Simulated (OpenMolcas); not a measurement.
**singlet [SiHCl2]+: a chain of runs**

Wanted: a single-point energy (HF/STO-3G), then a single-point energy (FCI/STO-3G) of singlet [SiHCl2]+. 

Program for the calculation: OpenMolcas 26.06.

1 further run of the same task is left out (for a known fault of the program).

**1. The structure to begin with**

[SiHCl2]+: 4 atoms, total charge +1, spin state singlet. As SMILES of the parent species, `Cl[SiH]Cl`. The shape is that of a PBE0-D4/def2-TZVP optimisation. That shape belongs to the parent species and isn't relaxed for this state.

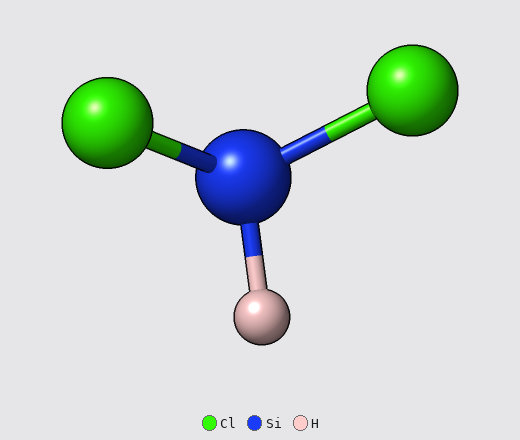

Viewed from a chosen angle; chlorine green, silicon blue, hydrogen pink.

**2. The energy at HF/STO-3G (run 1)**

input.xyz reads:

```xyz
4

Cl    -1.646600     0.177800     0.889400
Si     0.187600    -0.414200     0.200000
Cl     0.250900    -0.281300    -1.841700
H      1.208200     0.517700     0.752400
```

step1.input reads:

```
* Cl2HSi Hartree-Fock
&GATEWAY
BasLib=$CurrDir
Coord=input.xyz
Basis=STO-3G
Group=NoSym
&SEWARD
&SCF
Charge=1
PrOrbitals=1 1
```

The basis set STO-3G is read from a file made from the Basis Set Exchange's data (not shown).

The run is started by

```bash
$ export MOLCAS_MEM=1860
$ pymolcas step1.input > step1.log
```

What it wrote:

```text
--- Start Module: gateway ---
[...]
--- Stop Module: gateway /rc=_RC_ALL_IS_WELL_ ---
--- Start Module: seward ---
[...]
      Basis functions           28
--- Stop Module: seward /rc=_RC_ALL_IS_WELL_ ---
--- Start Module: scf ---
[...]
       Convergence after  14 Iterations
[...]
::    Total SCF energy                              -1195.1224253621
[...]
      Total spin, S                                     0.0000000000
[...]
      Total electronic charge=   48.000000
      Total            charge=    1.000000
[...]
      Dipole Moment (debye):
      Origin of the operator (angstrom)=   -0.4280   -0.1485   -0.2724
                   X=  3.9554E+00               Y= -2.2064E+00               Z=  3.1193E+00           Total=  5.4994E+00
      Center of Charge (angstrom)
[...]
--- Stop Module: scf /rc=_RC_ALL_IS_WELL_ ---
[...]
```

Run time: 1.5 s. Hardware: 1 thread of Arm Neoverse V2, shared host; peak memory 0.37 GiB.

**3. A single-point energy at FCI/STO-3G (run 2)**

input.xyz is that of step 2.

step2.input reads:

```
* Cl2HSi full CI

&GATEWAY
  BasLib = $CurrDir
  Coord = input.xyz
  Basis = STO-3G
  Group = NoSym

&SEWARD

&RASSCF
  FileOrb = $CurrDir/step1.ScfOrb
  Spin = 1
  Nactel = 18 0 0
  Inactive = 15
  Ras2 = 13
  CIRoot = 3 3 1
  OrbListing = Nothing
  OrbAppear = Compact
  CIOnly
```

The basis set STO-3G is read from a file made from the Basis Set Exchange's data (not shown).

The run is started by

```bash
$ export MOLCAS_MEM=1860
$ pymolcas step2.input > step2.log
```

What it wrote:

```text
--- Start Module: gateway ---
[...]
--- Stop Module: gateway /rc=_RC_ALL_IS_WELL_ ---
--- Start Module: seward ---
[...]
      Basis functions           28
--- Stop Module: seward /rc=_RC_ALL_IS_WELL_ ---
--- Start Module: rasscf ---
[...]
      Number of active orbitals                 13
[...]
      Spin quantum number                      0.0
[...]
      Active orbitals                           13
[...]
      Number of CSFs                        143143
[...]
      Number of root(s) required                 3
[...]
      printout of CI-coefficients larger than  0.05 for root  1
      energy=   -1195.209035
      conf/sym  1111111111111     Coeff  Weight
             1  2222222220000   0.94604 0.89499
           491  22222u222d000  -0.12297 0.01512
          1283  2222u222udd00   0.05213 0.00272
          5195  2222202222000  -0.07205 0.00519
          5700  2222ud222u0d0  -0.05386 0.00290
          6665  22u22d2222000  -0.05475 0.00300
[...]
      Natural orbitals and occupation numbers for root  1
      sym 1:   1.999254   1.999290   1.984289   1.955594   1.952541   1.946623   1.996414   1.996459   1.984088   0.091042
               0.034677   0.030960   0.028770
      Natural orbitals and occupation numbers for root  2
      sym 1:   1.999382   1.999200   1.995971   1.961883   1.966461   1.934486   1.983487   1.992554   1.044666   1.011235
               0.049009   0.032337   0.029328
      Natural orbitals and occupation numbers for root  3
      sym 1:   1.999146   1.999240   1.981469   1.959515   1.931920   1.994394   1.074056   1.955356   1.989799   0.997977
               0.049737   0.038166   0.029225
[...]
::    RASSCF root number  1 Total energy:  -1195.20903508
::    RASSCF root number  2 Total energy:  -1195.09859587
::    RASSCF root number  3 Total energy:  -1195.09261776
[...]
      Total electronic charge=   48.000000
      Total            charge=    1.000000
[...]
      Dipole Moment (debye):
      Origin of the operator (angstrom)=   -0.4280   -0.1485   -0.2724
                   X=  1.9691E+00               Y= -6.1289E-01               Z=  1.4721E+00           Total=  2.5338E+00
      Center of Charge (angstrom)
[...]
--- Stop Module: rasscf /rc=_RC_ALL_IS_WELL_ ---
[...]
```

Wall time 2.1 min (1 thread of Arm Neoverse V2, shared host); peak memory 0.37 GiB.

The roots found:

| excited state | energy (eV) |
| --- | --- |
| 1 | 3.005 |
| 2 | 3.168 |

**4. What came out**

| quantity | value |
| --- | --- |
| run 1, HF/STO-3G: total energy | -1195.12243 Eh |
| run 1, HF/STO-3G: HOMO energy | -17.88 eV |
| run 1, HF/STO-3G: LUMO energy | -6.91 eV |
| run 1, HF/STO-3G: HOMO–LUMO gap | 10.97 eV |
| run 2, FCI/STO-3G: total energy | -1195.20904 Eh |
| run 2, FCI/STO-3G: lowest excitation energy within this active space | 3.01 eV |

**Reading.** Mulliken charges (run 1, HF/STO-3G) run from -0.09 on Cl1 to +1.12 on Si2. Excitation energies in a minimal basis are rough. Mulliken charges (run 2, FCI/STO-3G) run from -0.02 on Cl1 to +1.00 on Si2.
